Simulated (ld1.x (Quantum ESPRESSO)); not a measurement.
## Pseudopotential generation, with input and output: Cs

Caesium (Cs, Z = 55), core [Kr] 4d10 5s2, reference valence 5p6 5d0 6s1 6p0, valence charge 7. Level asked for: ultrasoft potential, BLYP, scalar-relativistic, made with ld1.x (Quantum ESPRESSO) 7.5.

## The input
```
 &input
   title='Cs', zed=55., rel=1, dft='BLYP', iswitch=3,
   config='[Xe] 5d0 6s1 6p0',
   nld=3, rlderiv=5.00, eminld=-3.0, emaxld=5.0, deld=0.02
 /
 &inputp
   pseudotype=3, tm=.true., lloc=-1, rcloc=2.90,
   nlcc=.false.,
   file_pseudopw='Cs.UPF', file_wfcaegen='ae.wfc', file_wfcncgen='nc.wfc', file_beta='beta', file_chi='chi', file_wfcusgen='us.wfc'
 /
6
6S  1  0   1.00   0.00  2.90  3.55  0.0
6S  1  0   0.00   0.50  2.90  3.55  0.0
5P  2  1   6.00   0.00  2.75  3.15  0.0
6P  3  1   0.00   0.00  2.75  3.15  0.0
5D  3  2   0.00   0.00  4.15  4.60  0.0
5D  3  2   0.00   4.40  4.15  4.60  0.0
 &test
   configts(1)='5p6 5d0 6s1 6p0'
 /
```

Hardware: 1 CPU thread, shared host.

Command:
```bash
ld1.x < Cs.in > Cs.out
```

## The program's output
```
     Program LD1 v.7.5
     --------------------------- All-electron run ----------------------------

     Cs
     scalar relativistic calculation

     atomic number is 55.00
     dft =BLYP   lsd =0 sic =0 latt =0  beta=0.20 tr2=1.0E-14
     Exchange-correlation= BLYP
                           (   1   3   1   3   0   0   0)
     mesh =1251 r(mesh) = 101.25750 a.u. xmin = -7.00 dx = 0.01250
     1 Ry =  13.60569312 eV, c = 137.03599908

     n l     nl                  e(Ry)          e(Ha)          e(eV)
     1 0     1S 1( 2.00)     -2631.6184     -1315.8092    -35804.9924
     2 0     2S 1( 2.00)      -412.7827      -206.3913     -5616.1941
     2 1     2P 1( 6.00)      -370.3021      -185.1511     -5038.2171
     3 0     3S 1( 2.00)       -85.7813       -42.8906     -1167.1134
     3 1     3P 1( 6.00)       -72.1142       -36.0571      -981.1635
     4 0     4S 1( 2.00)       -16.1614        -8.0807      -219.8865
     4 1     4P 1( 6.00)       -11.7918        -5.8959      -160.4362
     3 2     3D 1(10.00)       -52.0489       -26.0244      -708.1608
     5 0     5S 1( 2.00)        -1.9479        -0.9739       -26.5023
     5 1     5P 1( 6.00)        -0.9740        -0.4870       -13.2524
     4 2     4D 1(10.00)        -5.4350        -2.7175       -73.9475
     5 2     5D 1( 0.00)        -0.0208        -0.0104        -0.2834
     6 0     6S 1( 1.00)        -0.1482        -0.0741        -2.0159
     6 1     6P 1( 0.00)        -0.0466        -0.0233        -0.6343

     final scf error:  9.5E-15 reached in  25 iterations

     Etot =  -15575.266777 Ry,   -7787.633388 Ha, -211912.300074 eV

     Ekin =   16411.494723 Ry,    8205.747361 Ha,  223289.760887 eV
     Encl =  -37690.450007 Ry,  -18845.225003 Ha, -512804.696460 eV
     Eh   =    6089.067858 Ry,    3044.533929 Ha,   82845.988684 eV
     Exc  =    -385.379351 Ry,    -192.689675 Ha,   -5243.353185 eV

     normalization and overlap integrals

     s(1S/1S) =  1.000000  <r> =   0.0261  <r2> =    0.0009  r(max) =   0.0169
     s(2S/2S) =  1.000000  <r> =   0.1121  <r2> =    0.0148  r(max) =   0.0947
     s(2P/2P) =  1.000000  <r> =   0.0982  <r2> =    0.0118  r(max) =   0.0765
     s(3S/3S) =  1.000000  <r> =   0.2991  <r2> =    0.1022  r(max) =   0.2739
     s(3P/3P) =  1.000000  <r> =   0.2971  <r2> =    0.1023  r(max) =   0.2672
     s(4S/4S) =  1.000000  <r> =   0.6947  <r2> =    0.5448  r(max) =   0.6409
     s(4P/4P) =  1.000000  <r> =   0.7395  <r2> =    0.6224  r(max) =   0.6738
     s(3D/3D) =  1.000000  <r> =   0.2736  <r2> =    0.0884  r(max) =   0.2215
     s(5S/5S) =  1.000000  <r> =   1.7389  <r2> =    3.4128  r(max) =   1.5375
     s(5P/5P) =  1.000000  <r> =   2.0931  <r2> =    5.0145  r(max) =   1.7863
     s(4D/4D) =  1.000000  <r> =   0.8370  <r2> =    0.8160  r(max) =   0.7172
     s(5D/5D) =  1.000000  <r> =   6.5669  <r2> =   57.7046  r(max) =   3.6425
     s(6S/6S) =  1.000000  <r> =   5.6148  <r2> =   36.1045  r(max) =   4.6770
     s(6P/6P) =  1.000000  <r> =   8.3883  <r2> =   81.7026  r(max) =   6.8051

     ------------------------ End of All-electron run ------------------------

     --------------------- Generating US pseudopotential ---------------------

      Generating local potential from pseudized AE potential:
      Matching radius rcloc =   2.9000

      Local pseudo, rcloc= 2.909 Estimated cut-off energy=     2.94 Ry

      Wfc   6S  rcut= 2.909  Using Troullier-Martins method
      Wfc-us  6S rcutus= 3.553  Estimated cut-off energy=     9.38 Ry

      Wfc   6S  rcut= 2.909  Using Troullier-Martins method
      Wfc-us  6S rcutus= 3.553  Estimated cut-off energy=     3.87 Ry

      Wfc   5P  rcut= 2.767  Using Troullier-Martins method
      Wfc-us  5P rcutus= 3.135  Estimated cut-off energy=     8.56 Ry

      Wfc   6P  rcut= 2.767  Using Troullier-Martins method
      Wfc-us  6P rcutus= 3.135  Estimated cut-off energy=    15.49 Ry

      Wfc   5D  rcut= 4.127  Using Troullier-Martins method
      Wfc-us  5D rcutus= 4.562  Estimated cut-off energy=     5.37 Ry

      Wfc   5D  rcut= 4.127  Using Troullier-Martins method
      Wfc-us  5D rcutus= 4.562  Estimated cut-off energy=     6.14 Ry

       Warning: n=1, l=0 expected 0 nodes, found 1
       Setting wfc to zero for this iteration
       (This warning will only be printed once per wavefunction)

       Zero norm: self consistency problem; state:  3 (l=  0, j=0.0)

     ------------------- End of pseudopotential generation -------------------

     --------------------------- All-electron run ----------------------------

     Cs
     scalar relativistic calculation

     atomic number is 55.00
     dft =BLYP   lsd =0 sic =0 latt =0  beta=0.20 tr2=1.0E-14
     Exchange-correlation= BLYP
                           (   1   3   1   3   0   0   0)
     mesh =1251 r(mesh) = 101.25750 a.u. xmin = -7.00 dx = 0.01250
     1 Ry =  13.60569312 eV, c = 137.03599908

     n l     nl                  e(Ry)          e(Ha)          e(eV)
     1 0     1S 1( 2.00)     -2631.6184     -1315.8092    -35804.9924
     2 0     2S 1( 2.00)      -412.7827      -206.3913     -5616.1941
     2 1     2P 1( 6.00)      -370.3021      -185.1511     -5038.2171
     3 0     3S 1( 2.00)       -85.7813       -42.8906     -1167.1134
     3 1     3P 1( 6.00)       -72.1142       -36.0571      -981.1635
     4 0     4S 1( 2.00)       -16.1614        -8.0807      -219.8865
     4 1     4P 1( 6.00)       -11.7918        -5.8959      -160.4362
     3 2     3D 1(10.00)       -52.0489       -26.0244      -708.1608
     5 0     5S 1( 2.00)        -1.9479        -0.9739       -26.5023
     5 1     5P 1( 6.00)        -0.9740        -0.4870       -13.2524
     4 2     4D 1(10.00)        -5.4350        -2.7175       -73.9475
     5 2     5D 1( 0.00)        -0.0208        -0.0104        -0.2834
     6 0     6S 1( 1.00)        -0.1482        -0.0741        -2.0159
     6 1     6P 1( 0.00)        -0.0466        -0.0233        -0.6343

     final scf error:  9.5E-15 reached in  25 iterations

     Etot =  -15575.266777 Ry,   -7787.633388 Ha, -211912.300074 eV

     Ekin =   16411.494723 Ry,    8205.747361 Ha,  223289.760887 eV
     Encl =  -37690.450007 Ry,  -18845.225003 Ha, -512804.696460 eV
     Eh   =    6089.067858 Ry,    3044.533929 Ha,   82845.988684 eV
     Exc  =    -385.379351 Ry,    -192.689675 Ha,   -5243.353185 eV

     normalization and overlap integrals

     s(1S/1S) =  1.000000  <r> =   0.0261  <r2> =    0.0009  r(max) =   0.0169
     s(2S/2S) =  1.000000  <r> =   0.1121  <r2> =    0.0148  r(max) =   0.0947
     s(2P/2P) =  1.000000  <r> =   0.0982  <r2> =    0.0118  r(max) =   0.0765
     s(3S/3S) =  1.000000  <r> =   0.2991  <r2> =    0.1022  r(max) =   0.2739
     s(3P/3P) =  1.000000  <r> =   0.2971  <r2> =    0.1023  r(max) =   0.2672
     s(4S/4S) =  1.000000  <r> =   0.6947  <r2> =    0.5448  r(max) =   0.6409
     s(4P/4P) =  1.000000  <r> =   0.7395  <r2> =    0.6224  r(max) =   0.6738
     s(3D/3D) =  1.000000  <r> =   0.2736  <r2> =    0.0884  r(max) =   0.2215
     s(5S/5S) =  1.000000  <r> =   1.7389  <r2> =    3.4128  r(max) =   1.5375
     s(5P/5P) =  1.000000  <r> =   2.0931  <r2> =    5.0145  r(max) =   1.7863
     s(4D/4D) =  1.000000  <r> =   0.8370  <r2> =    0.8160  r(max) =   0.7172
     s(5D/5D) =  1.000000  <r> =   6.5669  <r2> =   57.7046  r(max) =   3.6425
     s(6S/6S) =  1.000000  <r> =   5.6148  <r2> =   36.1045  r(max) =   4.6770
     s(6P/6P) =  1.000000  <r> =   8.3883  <r2> =   81.7026  r(max) =   6.8051

     ------------------------ End of All-electron run ------------------------

     Computing logarithmic derivative in   5.01000
       Zero norm: self consistency problem; state:  3 (l=  0, j=0.0)
       Zero norm: self consistency problem; state:  3 (l=  0, j=0.0)
       Zero norm: self consistency problem; state:  3 (l=  0, j=0.0)
       Zero norm: self consistency problem; state:  3 (l=  0, j=0.0)

       Warning: n=2, l=1 expected 0 nodes, found 1
       Setting wfc to zero for this iteration
       (This warning will only be printed once per wavefunction)

       Zero norm: self consistency problem; state:  3 (l=  0, j=0.0)
       Zero norm: self consistency problem; state:  3 (l=  0, j=0.0)
       Zero norm: self consistency problem; state:  3 (l=  0, j=0.0)
       Zero norm: self consistency problem; state:  3 (l=  0, j=0.0)
       Zero norm: self consistency problem; state:  3 (l=  0, j=0.0)
       Zero norm: self consistency problem; state:  3 (l=  0, j=0.0)
       Zero norm: self consistency problem; state:  3 (l=  0, j=0.0)
       Zero norm: self consistency problem; state:  3 (l=  0, j=0.0)
       Zero norm: self consistency problem; state:  3 (l=  0, j=0.0)
       Zero norm: self consistency problem; state:  3 (l=  0, j=0.0)
       Zero norm: self consistency problem; state:  3 (l=  0, j=0.0)
       Zero norm: self consistency problem; state:  3 (l=  0, j=0.0)
       Zero norm: self consistency problem; state:  3 (l=  0, j=0.0)
       Zero norm: self consistency problem; state:  3 (l=  0, j=0.0)
       Zero norm: self consistency problem; state:  3 (l=  0, j=0.0)
       Zero norm: self consistency problem; state:  3 (l=  0, j=0.0)
       Zero norm: self consistency problem; state:  3 (l=  0, j=0.0)
       Zero norm: self consistency problem; state:  3 (l=  0, j=0.0)
       Zero norm: self consistency problem; state:  3 (l=  0, j=0.0)
       Zero norm: self consistency problem; state:  3 (l=  0, j=0.0)
       Zero norm: self consistency problem; state:  3 (l=  0, j=0.0)
       Zero norm: self consistency problem; state:  3 (l=  0, j=0.0)
       Zero norm: self consistency problem; state:  3 (l=  0, j=0.0)
       Zero norm: self consistency problem; state:  3 (l=  0, j=0.0)
       Zero norm: self consistency problem; state:  3 (l=  0, j=0.0)
       Zero norm: self consistency problem; state:  3 (l=  0, j=0.0)
       Zero norm: self consistency problem; state:  3 (l=  0, j=0.0)
       Zero norm: self consistency problem; state:  3 (l=  0, j=0.0)
       Zero norm: self consistency problem; state:  3 (l=  0, j=0.0)
       Zero norm: self consistency problem; state:  3 (l=  0, j=0.0)
       Zero norm: self consistency problem; state:  3 (l=  0, j=0.0)
       Zero norm: self consistency problem; state:  3 (l=  0, j=0.0)
       Zero norm: self consistency problem; state:  3 (l=  0, j=0.0)
       Zero norm: self consistency problem; state:  3 (l=  0, j=0.0)
       Zero norm: self consistency problem; state:  3 (l=  0, j=0.0)
       Zero norm: self consistency problem; state:  3 (l=  0, j=0.0)
       Zero norm: self consistency problem; state:  3 (l=  0, j=0.0)
       Zero norm: self consistency problem; state:  3 (l=  0, j=0.0)
       Zero norm: self consistency problem; state:  3 (l=  0, j=0.0)
       Zero norm: self consistency problem; state:  3 (l=  0, j=0.0)
       Zero norm: self consistency problem; state:  3 (l=  0, j=0.0)
       Zero norm: self consistency problem; state:  3 (l=  0, j=0.0)
       Zero norm: self consistency problem; state:  3 (l=  0, j=0.0)
       Zero norm: self consistency problem; state:  3 (l=  0, j=0.0)
       Zero norm: self consistency problem; state:  3 (l=  0, j=0.0)
       Zero norm: self consistency problem; state:  3 (l=  0, j=0.0)
       Zero norm: self consistency problem; state:  3 (l=  0, j=0.0)
       Zero norm: self consistency problem; state:  3 (l=  0, j=0.0)
       Zero norm: self consistency problem; state:  3 (l=  0, j=0.0)
       Zero norm: self consistency problem; state:  3 (l=  0, j=0.0)
       Zero norm: self consistency problem; state:  3 (l=  0, j=0.0)
       Zero norm: self consistency problem; state:  3 (l=  0, j=0.0)
       Zero norm: self consistency problem; state:  3 (l=  0, j=0.0)
       Zero norm: self consistency problem; state:  3 (l=  0, j=0.0)
       Zero norm: self consistency problem; state:  3 (l=  0, j=0.0)
       Zero norm: self consistency problem; state:  3 (l=  0, j=0.0)
       Zero norm: self consistency problem; state:  3 (l=  0, j=0.0)
       Zero norm: self consistency problem; state:  3 (l=  0, j=0.0)
       Zero norm: self consistency problem; state:  3 (l=  0, j=0.0)
       Zero norm: self consistency problem; state:  3 (l=  0, j=0.0)
       Zero norm: self consistency problem; state:  3 (l=  0, j=0.0)
       Zero norm: self consistency problem; state:  3 (l=  0, j=0.0)
       Zero norm: self consistency problem; state:  3 (l=  0, j=0.0)
       Zero norm: self consistency problem; state:  3 (l=  0, j=0.0)
       Zero norm: self consistency problem; state:  3 (l=  0, j=0.0)
       Zero norm: self consistency problem; state:  3 (l=  0, j=0.0)
       Zero norm: self consistency problem; state:  3 (l=  0, j=0.0)
       Zero norm: self consistency problem; state:  3 (l=  0, j=0.0)

 %%%%%%%%%%%%%%%%%%%%%%%%%%%%%%%%%%%%%%%%%%%%%%%%%%%%%%%%%%%%%%%%%%%%%%%%%%%%%%
     Error in routine chargeps (1):
     negative rho
 %%%%%%%%%%%%%%%%%%%%%%%%%%%%%%%%%%%%%%%%%%%%%%%%%%%%%%%%%%%%%%%%%%%%%%%%%%%%%%

     stopping ...
```

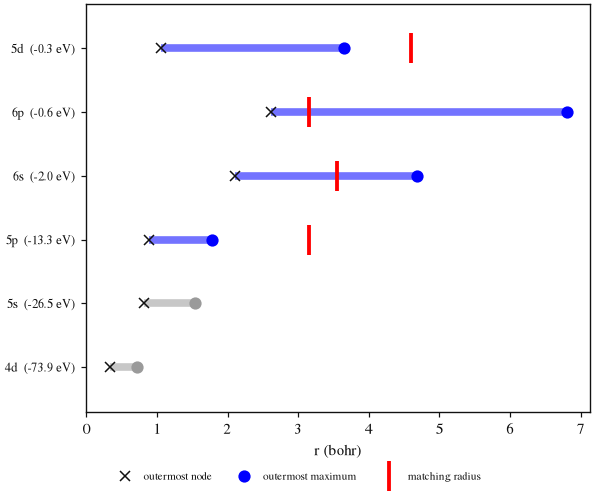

Fig. 1: Outer shells of the all-electron reference atom: each bar runs from the outermost node (or the nucleus) to the outermost maximum of u(r); the tick is the radius chosen for the pseudo-wave. Shells without a tick have no pseudo-wave of their own. Levels, nodes and maxima are from ld1.x, scalar-relativistic.

- Radii against the shells: 5p: 3.15 bohr, outside the maximum; 6s: 3.55 bohr, between node and maximum; 6p: 3.15 bohr, between node and maximum; 5d: 4.60 bohr, outside the maximum.

## What the run reported

- outcome: ended with an error
- wall time: 0.85 s

## Diagnosis

The generator stopped with the message “chargeps: negative rho”. In words: the spherical valence density built from the smooth waves and the augmentation charge turned negative at some radius.
